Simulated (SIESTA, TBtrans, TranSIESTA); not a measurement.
# Cu(111) with the stacking steps - - -: electron transport, part 2 of 3

A study of how the conductance of Cu(111) with the stacking steps - - - changes with the level of theory. The current runs along the third cell vector; the first and last atoms are layers of the leads.

SIESTA 5.4.2, TranSIESTA 5.4.2 and TBtrans 5.4.2; PBE, numerical atomic orbitals (DZP), PseudoDojo norm-conserving files converted to PSML; other levels are named step by step (the session's first sound run).

So far. Step 2 (Bulk run of the lead): SIESTA lists orbital radii in bohr. The longest on the lead's atoms, 6.29 bohr, is 3.33 Å, so two such orbitals overlap up to 6.66 Å; the nearest atoms of layers two apart are 8.54 Å apart. The projectors of the pseudopotentials let the Hamiltonian reach a little farther than the overlap. Step 3 (Self-consistent junction, 0 V, case PBE, DZP): The open region is not held to a fixed charge; it ends 2.8e-4 electron under neutrality, which is small.

In doubt: a PseudoDojo file used here is known to give poor structures and forces (steps 4, 5, 6, 7, 8), which bears on pressures, cells, forces and phonons.

## 4. T(E) at 0 V, case PBE, DZP

This step: PBE, numerical atomic orbitals (DZP), PseudoDojo norm-conserving files converted to PSML; open system by non-equilibrium Green functions (TBtrans 5.4.2).

T(E) comes from the Green function of the saved Hamiltonian with both leads attached, energy by energy.

File TBT.fdf:

```
TS.Voltage 0 eV
%block TBT.k
  20 0 0 0.0
  0 20 0 0.0
  0 0 1 0.0
%endblock TBT.k
%block TBT.Contour.line
  from -1.02 eV to 1.02 eV
  delta 0.04 eV
  method mid-rule
%endblock TBT.Contour.line
TBT.T.Bulk true
TBT.DOS.Gf true
TBT.T.Eig 0
TBT.Elecs.Eta 0.0001 eV
%include DEV.fdf
```

On the command line:

```sh
$ OMP_NUM_THREADS=1 mpirun -n 4 tbtrans TBT.fdf > dzp.tbt0.out
```

Log:

```text
[set-up: chosen lines alone; mixer, timer, moment and ruler lines and repeats of a warning are left out throughout]
                           *  WELCOME TO TBtrans  *
reinit: Reading from file TBT.fdf
reinit: System Label: DEV
tbt: Number of transport k-points = 202
tbt: Electronic temperature (reference)             =  300.0000 K
tbt: No applied bias
tbt:           >> Electrodes <<
tbt: >> Left
tbt:   Chemical shift                               =    0.000000 eV
tbt:   Electronic temperature                       =  300.000000 K
tbt:   Electrode self-energy imaginary Eta          =  0.1000E-03 eV
tbt: >> Right
tbt:   Chemical shift                               =    0.000000 eV
tbt:   Electronic temperature                       =  300.000000 K
tbt:   Electrode self-energy imaginary Eta          =  0.1000E-03 eV
ts:              >> TBtrans contour <<
 Left principal cell is perfect!
 Right principal cell is perfect!
Region (9): [A]-device
  [ 4 -- 12 ]
  [ 1 -- 3 ]
  [ 4 -- 6 ]
  [ 13 -- 15 ]
  [ 10 -- 12 ]
Region (4): [TRI] device region
tbt: [memory] sum of electrode and sparse: 4.856 MB
tbt: Estimated file size of DEV.TBT.nc: 11.329 MB
[...]
Currents (ensure entire Fermi function window):
Left -> Right, V [V] / I [A]:  0.00000     V /  0.00000     A
Left -> Right, V [V] / P [W]:  0.00000     V /  0.00000     W
```

Run time: 52 s. Hardware: 4 MPI ranks of Intel Xeon Platinum 8488C (Sapphire Rapids), shared host; peak memory 0.21 GiB.

Numbers from this step:

* transmission at the Fermi level: 0.7633
* open channels of the lead: 0.8022
* conductance: 0.7653 G₀
* conductance per area: 1.03e15 S/m²

One spin. Table of transmission by energy, zero at the Fermi level:

| energy (eV) | transmission |
| --- | --- |
| -1.000 | 0.566 |
| -0.800 | 0.650 |
| -0.600 | 0.653 |
| -0.400 | 0.670 |
| -0.200 | 0.792 |
| 0.000 | 0.763 |
| 0.200 | 0.757 |
| 0.400 | 0.768 |
| 0.600 | 0.850 |
| 0.800 | 0.840 |
| 1.000 | 0.825 |

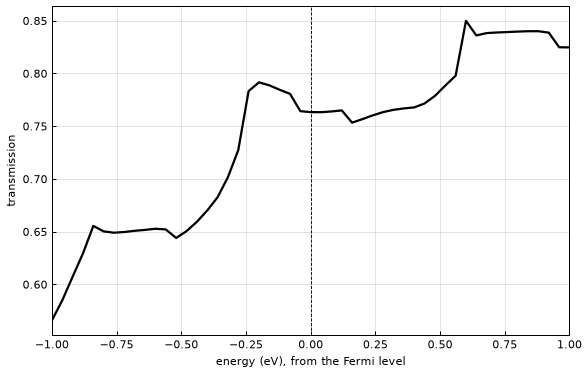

Transmission against energy.

At the mean Fermi level; k in fractions of b1, b2. Transmission by k, the first 40 of 202 rows:

| k1 | k2 | weight | t |
| --- | --- | --- | --- |
| -0.45 | 1.74e-17 | 0.005 | 0.834 |
| -0.4 | 3.68e-18 | 0.005 | 0.9995 |
| -0.35 | -1.00e-17 | 0.005 | 0.9999 |
| -0.3 | 1.25e-17 | 0.005 | 0.9996 |
| -0.25 | 1.56e-17 | 0.005 | 0.9996 |
| -0.2 | 1.84e-18 | 0.005 | 0.9999 |
| -0.15 | 6.27e-18 | 0.005 | 0.9999 |
| -0.1 | 9.21e-19 | 0.005 | 0.9956 |
| -0.05 | 4.61e-19 | 0.005 | 5.94e-11 |
| 0 | 0 | 0.0025 | 1.06e-11 |
| 0.5 | -3.11e-17 | 0.0025 | 0.6622 |
| -0.45 | 0.05 | 0.005 | 0.612 |
| -0.4 | 0.05 | 0.005 | 0.9999 |
| -0.35 | 0.05 | 0.005 | 0.9999 |
| -0.3 | 0.05 | 0.005 | 0.9996 |
| -0.25 | 0.05 | 0.005 | 0.9994 |
| -0.2 | 0.05 | 0.005 | 0.9996 |
| -0.15 | 0.05 | 0.005 | 0.9999 |
| -0.1 | 0.05 | 0.005 | 0.9997 |
| -0.05 | 0.05 | 0.005 | 1.09e-7 |
| 0 | 0.05 | 0.005 | 5.94e-11 |
| 0.05 | 0.05 | 0.005 | 5.94e-11 |
| 0.1 | 0.05 | 0.005 | 1.09e-7 |
| 0.15 | 0.05 | 0.005 | 0.9997 |
| 0.2 | 0.05 | 0.005 | 0.9999 |
| 0.25 | 0.05 | 0.005 | 0.9996 |
| 0.3 | 0.05 | 0.005 | 0.9994 |
| 0.35 | 0.05 | 0.005 | 0.9996 |
| 0.4 | 0.05 | 0.005 | 0.9999 |
| 0.45 | 0.05 | 0.005 | 0.9999 |
| 0.5 | 0.05 | 0.005 | 0.6128 |
| -0.45 | 0.1 | 0.005 | 0.04179 |
| -0.4 | 0.1 | 0.005 | 0.7631 |
| -0.35 | 0.1 | 0.005 | 0.9999 |
| -0.3 | 0.1 | 0.005 | 0.9995 |
| -0.25 | 0.1 | 0.005 | 0.9986 |
| -0.2 | 0.1 | 0.005 | 0.9988 |
| -0.15 | 0.1 | 0.005 | 0.9996 |
| -0.1 | 0.1 | 0.005 | 0.9999 |
| -0.05 | 0.1 | 0.005 | 0.9997 |

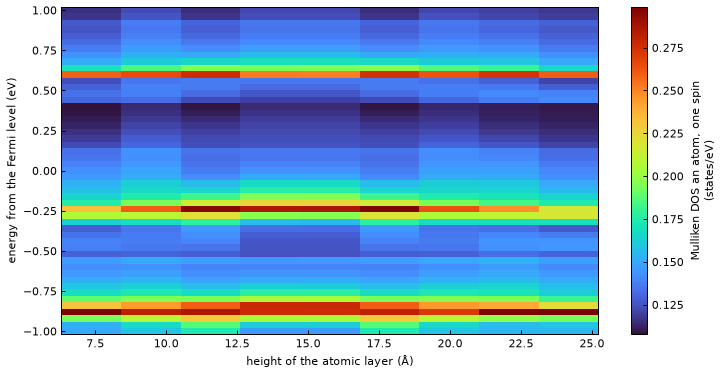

Mulliken DOS an atom, one spin over height of the atomic layer and energy from the Fermi level.

One spin. Table of open channels of the lead by energy, zero at the Fermi level:

| energy (eV) | open channels of the lead |
| --- | --- |
| -1.000 | 0.617 |
| -0.800 | 0.682 |
| -0.600 | 0.712 |
| -0.400 | 0.727 |
| -0.200 | 0.802 |
| 0.000 | 0.802 |
| 0.200 | 0.787 |
| 0.400 | 0.787 |
| 0.600 | 0.877 |
| 0.800 | 0.847 |
| 1.000 | 0.832 |

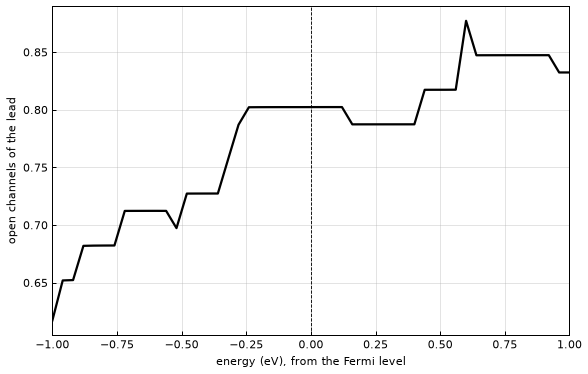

Open channels of the lead, plotted against energy.

One spin; device region. The density of states, device by energy, zero at the Fermi level; read off at these points:

| energy (eV) | density of states, device (states/eV) |
| --- | --- |
| -1.000 | 1.42 |
| -0.880 | 2.61 |
| -0.760 | 1.54 |
| -0.640 | 1.31 |
| -0.520 | 1.15 |
| -0.400 | 1.22 |
| -0.280 | 1.89 |
| -0.240 | 2.39 |
| -0.160 | 1.60 |
| -0.040 | 1.32 |
| 0.000 | 1.29 |
| 0.040 | 1.25 |
| 0.160 | 1.13 |
| 0.280 | 1.06 |
| 0.400 | 1.00 |
| 0.520 | 1.20 |
| 0.600 | 2.37 |
| 0.640 | 1.67 |
| 0.760 | 1.28 |
| 0.880 | 1.18 |
| 1.000 | 1.07 |

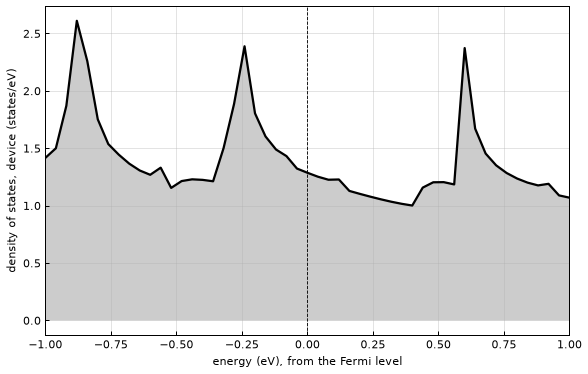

Density of states, device, plotted against energy.

The conductance is 0.765 G0. By hand: With G0 = 2e²/h = 77.48 µS, G = 0.765 × 77.48 µS = 59.3 µS, a resistance of 16.9 kΩ a cell. Per area that is a resistance of 9.7e-4 Ω µm², or 0.0445 fΩ m² once the contact resistance of the lead's 0.8022 channels (thermal mean) is taken off.

## 5. The junction at zero bias, case basis DZ

This step: PBE, numerical atomic orbitals (DZ), PseudoDojo norm-conserving files converted to PSML; open system by non-equilibrium Green functions (TranSIESTA 5.4.2).

Changed here: basis DZ. A smaller basis is cheaper as a rule and a larger one more complete; the conductance shows what that is worth. The electrode was run again at this level first.

File DEV.fdf:

```
SystemLabel DEV
NumberOfAtoms 15
NumberOfSpecies 1
%block ChemicalSpeciesLabel
  1 29 Cu
%endblock ChemicalSpeciesLabel
LatticeConstant 1.0 Ang
%block LatticeVectors
  2.573869 0.000000 0.000000
  1.286934 2.229036 0.000000
  0.000000 0.000000 31.523325
%endblock LatticeVectors
AtomicCoordinatesFormat Ang
%block AtomicCoordinatesAndAtomicSpecies
  0.000000 0.000000 1.050777 1
  1.286934 0.743012 3.152332 1
  2.573869 1.486024 5.253887 1
  0.000000 0.000000 7.355442 1
  1.286934 0.743012 9.456997 1
  2.573869 1.486024 11.558552 1
  1.286934 0.743012 13.660107 1
  0.000000 0.000000 15.761662 1
  2.573869 1.486024 17.863217 1
  0.000000 0.000000 19.964772 1
  1.286934 0.743012 22.066327 1
  2.573869 1.486024 24.167882 1
  0.000000 0.000000 26.269437 1
  1.286934 0.743012 28.370992 1
  2.573869 1.486024 30.472547 1
%endblock AtomicCoordinatesAndAtomicSpecies
XC.Functional GGA
XC.Authors PBE
PAO.BasisSize DZ
PAO.EnergyShift 0.01 Ry
PAO.SplitNorm 0.15
Mesh.Cutoff 300 Ry
ElectronicTemperature 300 K
Spin non-polarized
MaxSCFIterations 200
SCF.MustConverge true
SCF.DM.Tolerance 0.002
SCF.H.Tolerance 0.03 eV
TS.SCF.DM.Tolerance 0.0001
TS.SCF.H.Tolerance 2.205e-04 Ry
SCF.Mixer.Method Pulay
SCF.Mixer.Weight 0.05
SCF.Mixer.History 10
WriteMullikenPop 1
%block kgrid.MonkhorstPack
  10 0 0 0.0
  0 10 0 0.0
  0 0 2 0.0
%endblock kgrid.MonkhorstPack
%block TS.Elecs
  Left
  Right
%endblock TS.Elecs
%block TS.Elec.Left
  HS ELEC.TSHS
  DM-init bulk
  chemical-potential Left
  semi-inf-direction -A3
  electrode-position 1
  bulk true
  Eta 0.0001 eV
  Out-of-core true
  tbt.Out-of-core false
%endblock TS.Elec.Left
%block TS.Elec.Right
  HS ELEC.TSHS
  DM-init bulk
  chemical-potential Right
  semi-inf-direction +A3
  electrode-position end -1
  bulk true
  Eta 0.0001 eV
  Out-of-core true
  tbt.Out-of-core false
%endblock TS.Elec.Right
%block TS.ChemPots
  Left
  Right
%endblock TS.ChemPots
%block TS.ChemPot.Left
  mu V/2
  contour.eq
    begin
      C-Left
      T-Left
    end
%endblock TS.ChemPot.Left
%block TS.Contour.C-Left
  part circle
  from -130.0 eV + V/2 to -10 kT + V/2
  points 40
  method g-legendre
%endblock TS.Contour.C-Left
%block TS.Contour.T-Left
  part tail
  from prev to inf
  points 10
  method g-fermi
%endblock TS.Contour.T-Left
%block TS.ChemPot.Right
  mu -V/2
  contour.eq
    begin
      C-Right
      T-Right
    end
%endblock TS.ChemPot.Right
%block TS.Contour.C-Right
  part circle
  from -130.0 eV - V/2 to -10 kT - V/2
  points 40
  method g-legendre
%endblock TS.Contour.C-Right
%block TS.Contour.T-Right
  part tail
  from prev to inf
  points 10
  method g-fermi
%endblock TS.Contour.T-Right
TS.Elecs.Neglect.Principal true
TS.Contours.Eq.Pole 2.5 eV
%block TS.Contours.nEq
  neq
%endblock TS.Contours.nEq
%block TS.Contour.nEq.neq
  part line
  from -|V|/2 - 5 kT to |V|/2 + 5 kT
  delta 0.02 eV
  method mid-rule
%endblock TS.Contour.nEq.neq
Diag.ParallelOverK true
SaveElectrostaticPotential true
DM.UseSaveDM true
SolutionMethod transiesta
TS.Voltage 0 eV
TS.SCF.dQ.Converge false
TS.Contours.nEq.Eta 0.005 eV
```

On the command line:

```sh
$ OMP_NUM_THREADS=1 mpirun -n 4 siesta DEV.fdf > dz.scf0.out
```

Log:

```text
[...]
initatomlists: Number of atoms, orbitals, and projectors:     15   240   270
siesta: k-grid: Number of k-points = 116
ts: Voltage                                         =    0.0000 Volts
Attempting to read DM, EDM from TSDE file... Failed...
Attempting to read DM from file... Failed...
InitMesh: MESH = 24 x 24 x 360 = 207360
[...]
iscf     Eharris(eV)        E_KS(eV)     FreeEng(eV)     dDmax    Ef(eV) dHmax(eV)
[...]
ts-scf:   11   -86168.317436   -86168.309943   -86168.309943  0.004557 -1.141972  0.162983
[...]
ts-scf:   13   -86168.309428   -86168.309703   -86168.309703  0.000220 -1.141972  0.001105
ts-q:   171.468    57.464    -0.467    57.464    -0.467 -0.251E-02
ts-scf:   14   -86168.309807   -86168.309755   -86168.309755  0.000035 -1.141972  0.001070
[...]
SCF Convergence by DM+H criterion
max |DM_out - DM_in|         :     0.0000346035
max |H_out - H_in|      (eV) :     0.0010695622
     Q(TS) - Q(dev)          :    -0.0025095579
SCF cycle converged after 14 iterations
Total charge                  [Q]  :    284.99749
Excess charge                [dQ]  : -2.50956E-03
siesta:         Total =  -77352.148976
siesta:         Fermi =      -1.141972
Job completed
```

Wall time 68 s (4 MPI ranks); peak memory 0.75 GiB.

The open region is not held to a fixed charge; it ends 0.0025 electron under neutrality, which is small.

## 6. T(E) at 0 V, case basis DZ

This step: PBE, numerical atomic orbitals (DZ), PseudoDojo norm-conserving files converted to PSML; open system by non-equilibrium Green functions (TBtrans 5.4.2).

TBT.fdf is that of step 4.

On the command line:

```sh
$ OMP_NUM_THREADS=1 mpirun -n 4 tbtrans TBT.fdf > dz.tbt0.out
```

Log:

```text
[set-up: chosen lines alone; mixer, timer, moment and ruler lines and repeats of a warning are left out throughout]
                           *  WELCOME TO TBtrans  *
reinit: Reading from file TBT.fdf
reinit: System Label: DEV
tbt: Number of transport k-points = 202
tbt: Electronic temperature (reference)             =  300.0000 K
tbt: No applied bias
tbt:           >> Electrodes <<
tbt: >> Left
tbt:   Chemical shift                               =    0.000000 eV
tbt:   Electronic temperature                       =  300.000000 K
[...]
tbt:   Electronic temperature                       =  300.000000 K
tbt:   Electrode self-energy imaginary Eta          =  0.1000E-03 eV
ts:              >> TBtrans contour <<
 Left principal cell is perfect!
 Right principal cell is perfect!
Region (9): [A]-device
  [ 4 -- 12 ]
  [ 1 -- 3 ]
  [ 4 -- 6 ]
  [ 13 -- 15 ]
  [ 10 -- 12 ]
Region (4): [TRI] device region
tbt: [memory] sum of electrode and sparse: 2.328 MB
tbt: Estimated file size of DEV.TBT.nc: 9.560 MB
[...]
Currents (ensure entire Fermi function window):
Left -> Right, V [V] / I [A]:  0.00000     V /  0.00000     A
Left -> Right, V [V] / P [W]:  0.00000     V /  0.00000     W
```

Run time: 34 s. Hardware: 4 MPI ranks; peak memory 0.19 GiB.

One spin. The transmission by energy, zero at the Fermi level:

| energy (eV) | transmission |
| --- | --- |
| -1.000 | 0.656 |
| -0.920 | 0.658 |
| -0.800 | 0.660 |
| -0.720 | 0.661 |
| -0.600 | 0.676 |
| -0.520 | 0.711 |
| -0.400 | 0.751 |
| -0.320 | 0.749 |
| -0.200 | 0.779 |
| -0.120 | 0.780 |
| 0.000 | 0.780 |
| 0.120 | 0.780 |
| 0.200 | 0.781 |
| 0.320 | 0.831 |
| 0.400 | 0.859 |
| 0.480 | 0.869 |
| 0.600 | 0.868 |
| 0.720 | 0.895 |
| 0.800 | 0.895 |
| 0.880 | 0.894 |
| 1.000 | 0.894 |

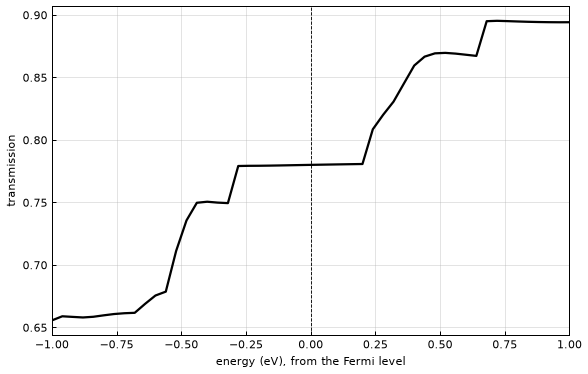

Transmission against energy.

The conductance is 0.780 G0, 1.9 % over that of the case PBE, DZP. Per area that is a resistance of 9.5e-4 Ω µm².

## 7. Self-consistent junction, 0 V, case basis TZP, energy shift 0.002 Ry

This step: PBE, numerical atomic orbitals (TZP), PseudoDojo norm-conserving files converted to PSML; open system by non-equilibrium Green functions (TranSIESTA 5.4.2).

Changed here: basis TZP, energy shift 0.002 Ry. A smaller basis is cheaper as a rule and a larger one more complete; the conductance shows what that is worth. The electrode was run again at this level first.

DEV.fdf: that of step 5 with these lines changed.

```diff
@@ -32,4 +32,4 @@
 XC.Authors PBE
-PAO.BasisSize DZ
-PAO.EnergyShift 0.01 Ry
+PAO.BasisSize TZP
+PAO.EnergyShift 0.002 Ry
 PAO.SplitNorm 0.15
```

On the command line:

```sh
$ OMP_NUM_THREADS=1 mpirun -n 4 siesta DEV.fdf > long.scf0.out
```

Log:

```text
[...]
initatomlists: Number of atoms, orbitals, and projectors:     15   375   270
siesta: k-grid: Number of k-points = 116
ts: Voltage                                         =    0.0000 Volts
Attempting to read DM, EDM from TSDE file... Failed...
Attempting to read DM from file... Failed...
InitMesh: MESH = 24 x 24 x 360 = 207360
[...]
iscf     Eharris(eV)        E_KS(eV)     FreeEng(eV)     dDmax    Ef(eV) dHmax(eV)
[...]
ts-scf:   23   -86122.163858   -86122.154111   -86122.154111  0.000338 -3.825599  0.011830
[...]
ts-scf:   25   -86122.150625   -86122.149951   -86122.149951  0.000102 -3.825599  0.002293
ts-q:   170.575    56.576     0.425    56.576     0.425  0.404E-03
ts-scf:   26   -86122.150372   -86122.150161   -86122.150161  0.000042 -3.825599  0.002252
[...]
SCF Convergence by DM+H criterion
max |DM_out - DM_in|         :     0.0000417530
max |H_out - H_in|      (eV) :     0.0022520161
     Q(TS) - Q(dev)          :     0.0004037313
SCF cycle converged after 26 iterations
Total charge                  [Q]  :    285.00040
Excess charge                [dQ]  :  4.03731E-04
siesta:         Total =  -77387.866066
siesta:         Fermi =      -3.825599
Job completed
```

It took 7.1 min on 4 MPI ranks; peak memory 1.2 GiB.

The open region is not held to a fixed charge; it ends 4.0e-4 electron over neutrality, which is small.

## 8. T(E) at 0 V, case basis TZP, energy shift 0.002 Ry

This step: PBE, numerical atomic orbitals (TZP), PseudoDojo norm-conserving files converted to PSML; open system by non-equilibrium Green functions (TBtrans 5.4.2).

TBT.fdf is that of step 6.

On the command line:

```sh
$ OMP_NUM_THREADS=1 mpirun -n 4 tbtrans TBT.fdf > long.tbt0.out
```

Log:

```text
[set-up: chosen lines alone; mixer, timer, moment and ruler lines and repeats of a warning are left out throughout]
                           *  WELCOME TO TBtrans  *
reinit: Reading from file TBT.fdf
reinit: System Label: DEV
tbt: Number of transport k-points = 202
tbt: Electronic temperature (reference)             =  300.0000 K
tbt: No applied bias
tbt:           >> Electrodes <<
tbt: >> Left
tbt:   Chemical shift                               =    0.000000 eV
tbt:   Electronic temperature                       =  300.000000 K
[...]
Overlap          :  S(59,12834)|@R=2 =   0.00
 Right principal cell is extending out with 96 elements:
    Atom 1 connects with atom 3
    Orbital 9 connects with orbital 59
    Hamiltonian value: |H(9,23684)|@R=-2 =  0.411E-05 eV
    Overlap          :  S(9,23684)|@R=-2 =   0.00
Region (9): [A]-device
  [ 4 -- 12 ]
  [ 1 -- 3 ]
  [ 4 -- 7 ]
  [ 13 -- 15 ]
  [ 9 -- 12 ]
Region (3): [TRI] device region
tbt: [memory] sum of electrode and sparse: 14.437 MB
tbt: Estimated file size of DEV.TBT.nc: 14.868 MB
[...]
Currents (ensure entire Fermi function window):
Left -> Right, V [V] / I [A]:  0.00000     V /  0.00000     A
Left -> Right, V [V] / P [W]:  0.00000     V /  0.00000     W
```

The job ended after 1.8 min (4 MPI ranks; peak memory 0.25 GiB).

One spin. Table of transmission by energy, zero at the Fermi level:

| energy (eV) | transmission |
| --- | --- |
| -1.000 | 0.567 |
| -0.880 | 0.661 |
| -0.760 | 0.651 |
| -0.640 | 0.656 |
| -0.520 | 0.661 |
| -0.400 | 0.665 |
| -0.280 | 0.755 |
| -0.200 | 0.793 |
| -0.160 | 0.793 |
| -0.040 | 0.786 |
| 0.000 | 0.782 |
| 0.040 | 0.769 |
| 0.160 | 0.772 |
| 0.280 | 0.766 |
| 0.400 | 0.772 |
| 0.520 | 0.793 |
| 0.640 | 0.869 |
| 0.760 | 0.842 |
| 0.880 | 0.844 |
| 1.000 | 0.830 |

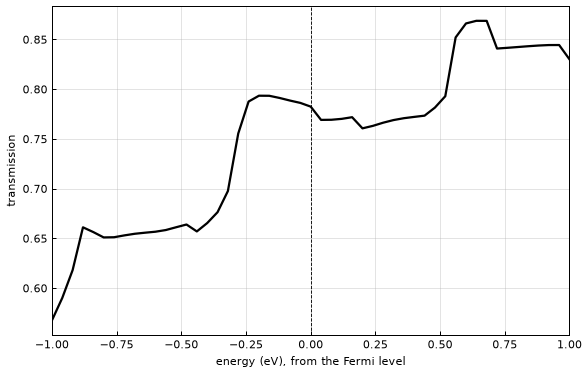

Transmission, plotted against energy.

The conductance is 0.780 G0, 1.9 % over that of the case PBE, DZP. Per area that is a resistance of 9.5e-4 Ω µm².

## 9. The junction at zero bias, case functional LDA

This step: LDA, numerical atomic orbitals (DZP), PseudoDojo norm-conserving files converted to PSML; open system by non-equilibrium Green functions (TranSIESTA 5.4.2).

Changed here: functional LDA. The functional moves the levels of the channel against the Fermi level. The electrode was run again at this level first.

DEV.fdf: that of step 7 with these lines changed.

```diff
@@ -30,6 +30,6 @@
 %endblock AtomicCoordinatesAndAtomicSpecies
-XC.Functional GGA
-XC.Authors PBE
-PAO.BasisSize TZP
-PAO.EnergyShift 0.002 Ry
+XC.Functional LDA
+XC.Authors PW92
+PAO.BasisSize DZP
+PAO.EnergyShift 0.01 Ry
 PAO.SplitNorm 0.15
```

On the command line:

```sh
$ OMP_NUM_THREADS=1 mpirun -n 4 siesta DEV.fdf > lda.scf0.out
```

Log:

```text
[...]
initatomlists: Number of atoms, orbitals, and projectors:     15   285   270
siesta: k-grid: Number of k-points = 116
ts: Voltage                                         =    0.0000 Volts
Attempting to read DM, EDM from TSDE file... Failed...
Attempting to read DM from file... Failed...
InitMesh: MESH = 24 x 24 x 360 = 207360
[...]
iscf     Eharris(eV)        E_KS(eV)     FreeEng(eV)     dDmax    Ef(eV) dHmax(eV)
[...]
ts-scf:   11   -85991.521860   -85991.456699   -85991.456699  0.001086 -3.023956  0.065217
[...]
ts-scf:   13   -85991.419361   -85991.433689   -85991.433689  0.000324 -3.023956  0.002215
ts-q:   170.757    56.757     0.243    56.757     0.243 -0.537E-03
ts-scf:   14   -85991.435586   -85991.434643   -85991.434643  0.000016 -3.023956  0.002497
[...]
SCF Convergence by DM+H criterion
max |DM_out - DM_in|         :     0.0000159564
max |H_out - H_in|      (eV) :     0.0024967733
     Q(TS) - Q(dev)          :    -0.0005366613
SCF cycle converged after 14 iterations
Total charge                  [Q]  :    284.99946
Excess charge                [dQ]  : -5.36661E-04
siesta:         Total =  -77312.955568
siesta:         Fermi =      -3.023956
Job completed
```

The job ended after 2.2 min (4 MPI ranks; peak memory 0.86 GiB).

The open region is not held to a fixed charge; it ends 5.4e-4 electron under neutrality, which is small.

(Part 2 of 3 ends here.)

[Logs are printed without paths, hosts, clocks, repeated set-up lines and the standing remarks that a program may print on its own settings, such as how far it seeks lower states.]

[Hosts, paths, dates, database ids (printed as entryN), source tags and the programs' standing remarks are cut or masked in the printed files.]

[The hand estimate by Mott's formula is printed only where it lies within 25 % of the full integral.]
